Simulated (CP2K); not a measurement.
# SiH2O (SMILES O[SiH]) at PM3

What is the energy difference between two shapes of SiH2O at PM3? 

The results are computed with CP2K 2026.2.

1 further run of the same task is left out (set aside as unsound or not needed).

## 1. The molecule

SiH2O: 4 atoms, total charge 0, spin state singlet. As SMILES, `O[SiH]`. The shape is that of a GFN2-xTB optimisation.

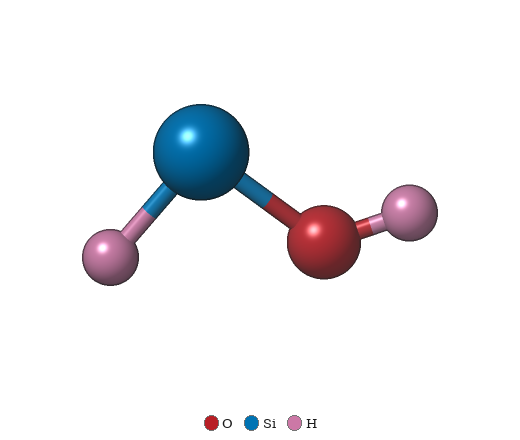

The structure, seen from a chosen angle (oxygen red, silicon blue, hydrogen pink).

## 2. A single-point energy at PM3

The input, molecule.xyz:

```xyz
4

O      0.083240    -0.684270     0.232470
Si     0.213460     0.930990    -0.075430
H      0.683970    -1.162460     0.794790
H     -0.980670     0.915740    -0.951830
```

The input, gas.inp:

```
&global
  project_name gas
  run_type ENERGY
  print_level MEDIUM
&end global

&force_eval
  method Quickstep
  &dft
    charge 0
    multiplicity 1
    ! Quickstep
    &qs
      method PM3
      eps_default 1.0E-10
      &se
        &coulomb
          cutoff [angstrom] 50
          rc_range [angstrom] 0
        &end coulomb
        &exchange
          cutoff [angstrom] 50
          rc_range [angstrom] 0
        &end exchange
      &end se
    &end qs
    ! cluster boundary conditions
    &poisson
      periodic NONE
      poisson_solver ANALYTIC
    &end poisson
    ! self-consistent field
    &scf
      scf_guess ATOMIC
      eps_scf 1.0E-06
      max_scf 40
      &ot ON
        minimizer DIIS
        preconditioner FULL_ALL
      &end ot
      &outer_scf
        eps_scf 1.0E-06
        max_scf 10
      &end outer_scf
    &end scf
    &print
      &moments
        periodic F
        reference COM
        max_moment 1
      &end moments
      &mo_cubes
        nlumo 1
        nhomo -1
        write_cube F
      &end mo_cubes
      &hirshfeld OFF
      &end hirshfeld
    &end print
  &end dft
  ! atoms, cell and kinds
  &subsys
    &cell
      abc [angstrom] 13.7 14.1 13.7
      periodic NONE
    &end cell
    &topology
      coord_file_name molecule.xyz
      coord_file_format XYZ
      &center_coordinates
      &end center_coordinates
    &end topology
  &end subsys
&end force_eval
```

Launch:

```bash
OMP_NUM_THREADS=1 cp2k.psmp -i gas.inp -o gas.out
```

Standard output (excerpt; [...] marks lines left out):

```text
CP2K| version string:                                       CP2K version 2026.2
[...]
 GLOBAL| Method name                                                        CP2K
[...]
 GLOBAL| Run type                                                         ENERGY
[...]
                             - Atoms:                                          4
[...]
                             - Spherical basis functions:                     10
[...]
 Number of electrons:                                                         12
[...]
     1 OT DIIS     0.15E+00    0.0     0.45683836       -12.9750927075 -1.30E+01
[...]
    29 OT DIIS     0.15E+00    0.0     0.00000077       -14.5670172056 -1.61E-11
  *** SCF run converged in    29 steps ***
  Core-core repulsion energy [eV]:                            298.18142100694376
  Core Hamiltonian energy [eV]:                              -638.77068801651012
  Two-electron integral energy [eV]:                         -111.59885963523737
  Electronic energy [eV]:                                    -694.57011783412872
  Total energy [eV]:                                         -396.38869682718502
  Atomic reference energy [eV]:                               395.07873262601959
  Heat of formation [kcal/mol]:                               -30.20849451246433
[...]
 SE_DIPOLE| Moment [Debye]         -0.43136642       1.33745833      -0.65235132
 SE_DIPOLE| Derivative [a.u.]       0.00000000       0.00000000       0.00000000
 *** WARNING in qs_scf_post_se.F:140 :: Printing of MO cube files not ***
 *** implemented for Semi-Empirical method.                           ***
 ENERGY| Total FORCE_EVAL ( QS ) energy [hartree]            -14.567017205619969
[...]
```

Wall time 1.1 s (1 thread of Intel Xeon 6975P-C (Granite Rapids), shared host); peak memory 0.19 GiB.

## 3. The distorted shape

The input, molecule.xyz:

```xyz
4

O      0.088199    -0.703209     0.238138
Si     0.202740     1.003956    -0.058262
H      0.582887    -1.182627     0.741753
H     -0.984949     0.890820    -0.946628
```

The input, gas.inp:

```
&GLOBAL
   PROJECT_NAME gas
   RUN_TYPE ENERGY
   PRINT_LEVEL MEDIUM
&END GLOBAL
&FORCE_EVAL
   METHOD Quickstep
   &DFT
      CHARGE 0
      MULTIPLICITY 1
      # Quickstep
      &QS
         METHOD PM3
         EPS_DEFAULT 1.0E-10
         &SE
            &COULOMB
               CUTOFF [angstrom] 50
               RC_RANGE [angstrom] 0
            &END COULOMB
            &EXCHANGE
               CUTOFF [angstrom] 50
               RC_RANGE [angstrom] 0
            &END EXCHANGE
         &END SE
      &END QS
      &POISSON
         PERIODIC NONE
         POISSON_SOLVER ANALYTIC
      &END POISSON
      &SCF
         SCF_GUESS ATOMIC
         EPS_SCF 1.0E-06
         MAX_SCF 40
         &OT ON
            MINIMIZER DIIS
            PRECONDITIONER FULL_ALL
         &END OT
         &OUTER_SCF
            EPS_SCF 1.0E-06
            MAX_SCF 10
         &END OUTER_SCF
      &END SCF
      &PRINT
         &MOMENTS
            PERIODIC F
            REFERENCE COM
            MAX_MOMENT 1
         &END MOMENTS
         &MO_CUBES
            NLUMO 1
            NHOMO -1
            WRITE_CUBE F
         &END MO_CUBES
         &HIRSHFELD OFF
         &END HIRSHFELD
      &END PRINT
   &END DFT
   &SUBSYS
      # vacuum box
      &CELL
         ABC [angstrom] 13.6 14.2 13.7
         PERIODIC NONE
      &END CELL
      &TOPOLOGY
         COORD_FILE_NAME molecule.xyz
         COORD_FILE_FORMAT XYZ
         &CENTER_COORDINATES
         &END CENTER_COORDINATES
      &END TOPOLOGY
   &END SUBSYS
&END FORCE_EVAL
```

Launch:

```bash
OMP_NUM_THREADS=1 cp2k.psmp gas.inp > gas.out
```

Standard output (excerpt; [...] marks lines left out):

```text
CP2K| version string:                                       CP2K version 2026.2
[...]
 GLOBAL| Method name                                                        CP2K
[...]
 GLOBAL| Run type                                                         ENERGY
[...]
                             - Atoms:                                          4
[...]
                             - Spherical basis functions:                     10
[...]
 Number of electrons:                                                         12
[...]
     1 OT DIIS     0.15E+00    0.0     0.45216503       -12.9088830476 -1.29E+01
[...]
    30 OT DIIS     0.15E+00    0.0     0.00000066       -14.5509473494 -4.93E-12
  *** SCF run converged in    30 steps ***
  Core-core repulsion energy [eV]:                            299.23298369022064
  Core Hamiltonian energy [eV]:                              -640.13294890910527
  Two-electron integral energy [eV]:                         -110.10289716504040
  Electronic energy [eV]:                                    -695.18439749162542
  Total energy [eV]:                                         -395.95141380140478
  Atomic reference energy [eV]:                               395.07873262601959
  Heat of formation [kcal/mol]:                               -20.12450758142918
[...]
 SE_DIPOLE| Moment [Debye]         -0.45859336       0.91060930      -0.57669615
 SE_DIPOLE| Derivative [a.u.]       0.00000000       0.00000000       0.00000000
 *** WARNING in qs_scf_post_se.F:140 :: Printing of MO cube files not ***
 *** implemented for Semi-Empirical method.                           ***
 ENERGY| Total FORCE_EVAL ( QS ) energy [hartree]            -14.550947349412532
[...]
```

It took 1.1 s on 1 thread of Intel Xeon 6975P-C (Granite Rapids), shared host; peak memory 0.19 GiB.

## 4. Summary of results

Level: PM3.

| quantity | value |
| --- | --- |
| first shape: total energy | -14.56702 Eh |
| first shape: dipole moment | 1.55 D |
| first shape: heat of formation | -30.2 kcal/mol |
| distorted shape: total energy | -14.55095 Eh |
| distorted shape: dipole moment | 1.17 D |
| distorted shape: heat of formation | -20.1 kcal/mol |
| energy change with the atoms displaced | 0.437 eV |

**Reading.** With the atoms displaced the energy rises by 0.44 eV (10.1 kcal/mol). The first shape isn't relaxed at this level, so the change isn't measured from a minimum.
